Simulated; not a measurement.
# BH₃SO₂ + H₂: a complex and its separated parts

Program: an electronic-structure code, Gaussian basis. Level of theory: PBE0-D4/def2-TZVP structures, single points in def2-TZVPP, no counterpoise correction. These are calculated values, not measurements.

Levels: SPW92, PBE-D4, BLYP-D4, r2SCAN-D4, B97M-V, PBE0-D4, B3LYP-D4, r2SCAN0-D4, BHLYP-D4, CAM-B3LYP-D4, wB97X-V, wB97M-V, B2PLYP, PBE-QIDH, RPA on PBE, Hartree-Fock, MP2, CCSD, CCSD(T).

Correlated methods freeze the cores. B3LYP uses VWN-RPA correlation. B2PLYP carries no dispersion term here.

**1. Where the work starts**

The complex: 9 atoms, charge 0, spin multiplicity 1.

Atoms are counted from 1 here; the program's logs count them from 0.

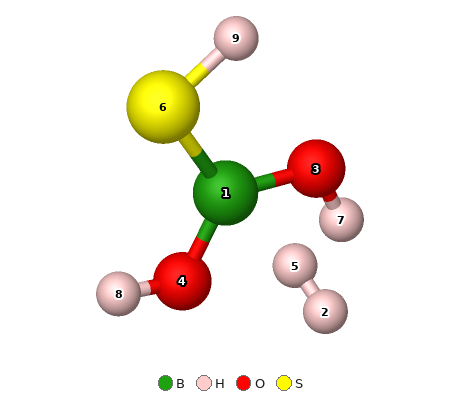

The starting geometry (boron green, hydrogen pink, oxygen red, sulfur yellow); atoms are numbered from 1 in the order of the file.

As a file:

```mol
BH5O2S
  3D, bonds by distance, orders not assigned

  9  7  0  0  0  0  0  0  0  0999 V2000
   -0.4385   -0.5148   -0.3511 B   0  0
    2.1438    1.5542    1.0990 H   0  0
   -0.3616    0.0579   -1.5791 O   0  0
    0.3155   -1.6173   -0.0768 O   0  0
    1.4086    1.4921    1.2163 H   0  0
   -1.5504    0.2033    0.9087 S   0  0
    0.2589   -0.4047   -2.1506 H   0  0
    0.2161   -1.9676    0.8100 H   0  0
   -1.9926    1.1967    0.1236 H   0  0
  1  3  8  0
  1  4  8  0
  1  6  8  0
  2  5  8  0
  3  7  8  0
  4  8  8  0
  6  9  8  0
M  END
```

Its parts: BH₃SO₂ holds atoms 1, 3, 4, 6, 7, 8, 9; H₂ holds atoms 2, 5. Each part counts its atoms afresh in its own runs.

**2. Relaxing BH₃SO₂ alone**

relax-a/in.yaml

```yaml
crystal:
  periodic: [false, false, false]
  atoms:
    - {symbol: B, position_ang: [-0.438459, -0.514807, -0.351109]}
    - {symbol: O, position_ang: [-0.361603, 0.057899, -1.579146]}
    - {symbol: O, position_ang: [0.315534, -1.617268, -0.076798]}
    - {symbol: S, position_ang: [-1.550403, 0.203305, 0.908706]}
    - {symbol: H, position_ang: [0.258912, -0.404667, -2.150611]}
    - {symbol: H, position_ang: [0.216111, -1.967565, 0.809984]}
    - {symbol: H, position_ang: [-1.992642, 1.196658, 0.123560]}
basis:
  gaussian: {orbitals: def2-TZVP}
hamiltonian: {xc: pbe0, dispersion: d4}
relax: {f_tol: 0.005, max_steps: 200}
```

Started as:

```sh
dft run in.yaml --threads 4 --pin off --events-out ev --progress --plain --max-ram 9574MiB
```

**Question.** How long does this run take on 4 threads of AMD EPYC 7R43, shared host?

About 18 s.
